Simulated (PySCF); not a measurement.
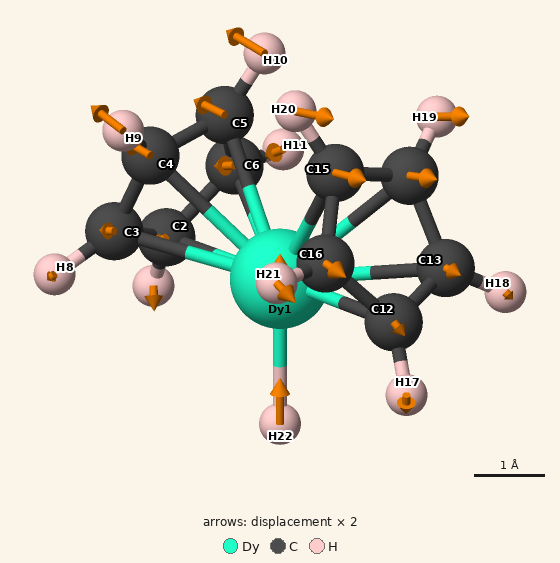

A relaxation of C₁₀H₁₁Dy. The starting structure is drawn; orange arrows show the displacements, magnified 2 times. The two geometries are superimposed by the best rigid fit.

A ball-and-stick model, seen from a free direction.

Theory: PySCF 2.14.0, RKS TPSS, Dy lcecp-1-SVP with ECP55, C def2-SVP, H def2-SVP; non-relativistic Hamiltonian with scalar-relativistic core potentials; density fitting. Settings: symmetry kept (C2).

Question: Describe the change and its energy.

Answer: After 17 geometry steps the energy has fallen by 0.366 eV. The largest force component goes from 1.8 to 0.0079 eV/Å. The largest moves after the best rigid fit, 0.46 Å, are those of H atoms. Largest moves by element: H 0.46 Å, C 0.35 Å, Dy 0.19 Å. Near-neighbour distances that change, for instance: Dy–H 2.188 → 2.031 Å, C–Dy 2.568 → 2.677 Å. Among the angles between lasting bonds that change: Dy–C–H 120.7° → 117.5°, Dy–C–H 120.7° → 117.9°, Dy–C–H 120.7° → 118.6°.

Timing: the PySCF run behind this (22 atoms in its input) took 5.7 min of wall time on 4 threads of Arm Neoverse V2. The host was shared, so the time is rough.
